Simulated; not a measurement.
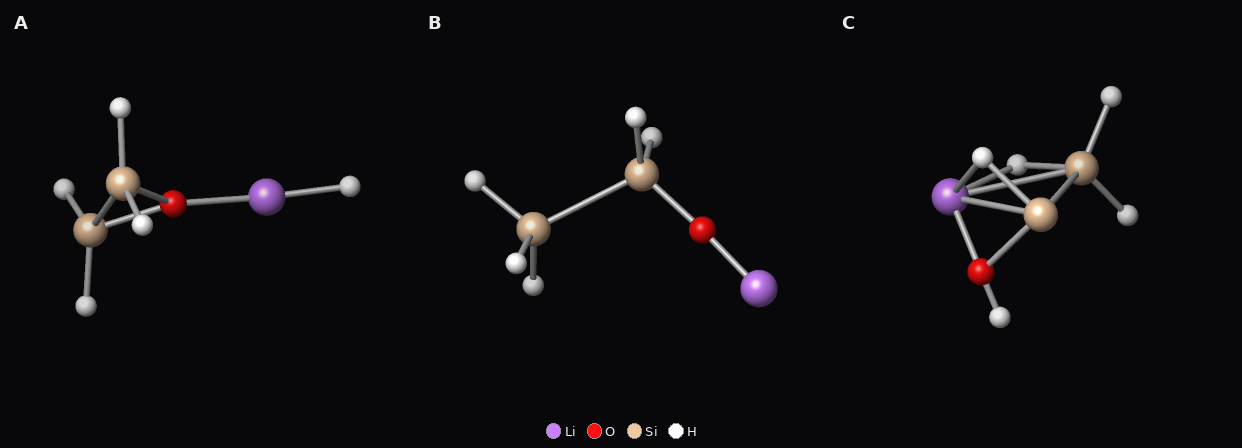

3 stationary structures of one formula. Geometries: PBE-D4/def2-SVP. Electronic energies: PBE-D4/def2-SVP, without zero-point energy. No frequency run is at hand to confirm each as a minimum. Each is one conformer, not always the lowest.

Question: Rank them by energy, lowest first.

Answer: B is lowest; C lies 19.4 kcal/mol above it, A lies 51.2 kcal/mol above it.

Timing: 3 timed runs behind this (inputs of 9 atoms) needed 31 to 59 s of wall time each, on 2 threads of Arm Neoverse V1. The hosts were shared, so the times are rough. The program was a development build.
